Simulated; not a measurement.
C2H7Ga (SMILES [CH3][GaH][CH3])

The calculation's input:

```
crystal:
  periodic: [false, false, false]
  atoms:
    - {symbol: C, position_ang: [-1.338262, -0.318538, 0.516136]}
    - {symbol: C, position_ang: [1.076351, -0.524122, -1.945958]}
    - {symbol: Ga, position_ang: [-0.041365, 0.515193, -0.705242]}
    - {symbol: H, position_ang: [-1.117114, -0.035115, 1.559251]}
    - {symbol: H, position_ang: [-1.356028, -1.416790, 0.449038]}
    - {symbol: H, position_ang: [-2.353195, 0.059412, 0.304020]}
    - {symbol: H, position_ang: [0.107222, 2.083731, -0.691040]}
    - {symbol: H, position_ang: [2.144423, -0.330095, -1.748100]}
    - {symbol: H, position_ang: [0.902492, -1.608963, -1.884221]}
    - {symbol: H, position_ang: [0.892875, -0.199843, -2.984582]}
basis:
  gaussian:
    orbitals: def2-TZVPD
magnetization:
  spin_polarized: false
hamiltonian:
  xc: pbe0
output:
  forces: true
  orbitals: {seedname: orbitals}
```

Launched as:

```sh
dft run input.yaml --threads 2 --pin off --max-ram 4350MiB --events-out events.jsonl --progress --plain --runs-dir runs
```

Geometry: r2SCAN-D4/def2-SVP.

Theory: isolated molecule in a Gaussian basis; Kohn-Sham density functional theory, functional PBE0.

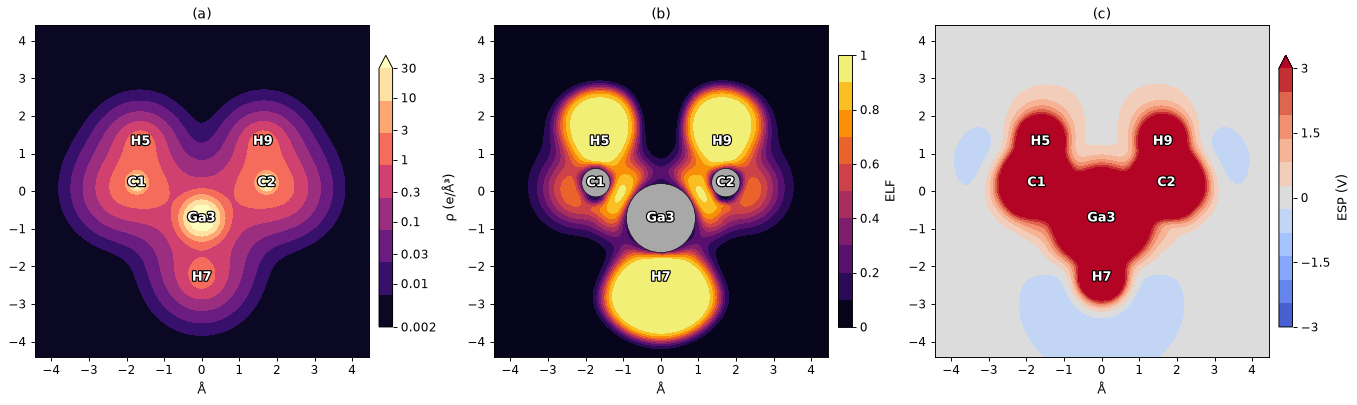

Figure 1. (a) electron density; (b) ELF; (c) electrostatic potential on the plane of atoms C1, Ga3 and H7. Grey discs cover the atomic cores in the ELF map.

> What do the fields say about this system?

- The section cuts through C, Ga and H sites.
- C–Ga (1.97 Å): ρ at the midpoint is about 0.78 e/Å³; the ELF peaks at about 0.90 in the valence shell of C, 0.7 Å from its nucleus, and is about 0.55 at the midpoint.
- C–H (1.10 Å): the density is about 1.9 e/Å³ at the midpoint; the ELF climbs to about 1 towards the hydrogen, as it does in any bond to H (a covalent bond by its length).
- Ga–H (1.58 Å): ρ is about 0.97 e/Å³ halfway; the ELF climbs to about 1 towards the hydrogen.
- In this plane, outside the dense part of the molecule, the potential is most negative (−0.6 V) near H7.

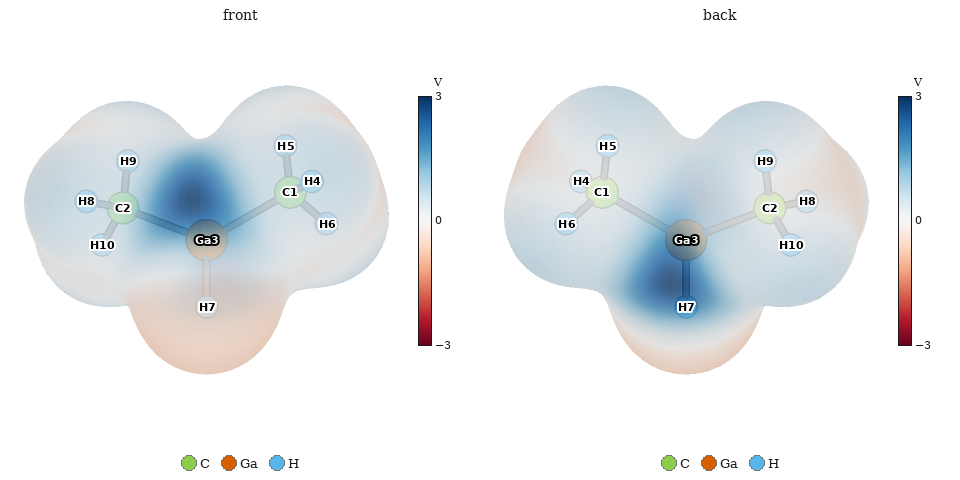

Figure 2. The electrostatic potential painted on the density surface at 0.002 e/bohr³, seen from the front and from behind; red is negative and blue positive.

> Where is the surface potential most negative and most positive?

The most negative region (about −0.6 V) lies over H7, the most positive (about +2.8 V) over Ga3.

> How polar is the molecule by this calculation?

Its dipole moment is 0.57 D.

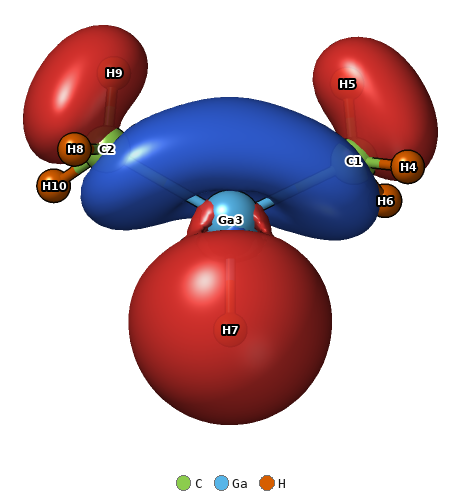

Figure 3. The HOMO−1 at ±0.08 Å⁻³ᐟ² (red and blue are the two phases), seen at a tilt.

> Describe this orbital and give its energy.

Its weight (Hirshfeld) is mainly on H7 (about 35 %), Ga3 (about 30 %), C2 (about 10 %) and C1 (about 10 %). Its energy is −7.84 eV.

The run behind this (10 atoms in its input) took 15 s on 2 threads of Intel Xeon at 2.5 GHz (Skylake/Cascade Lake). The host was shared, and the program was a development build.
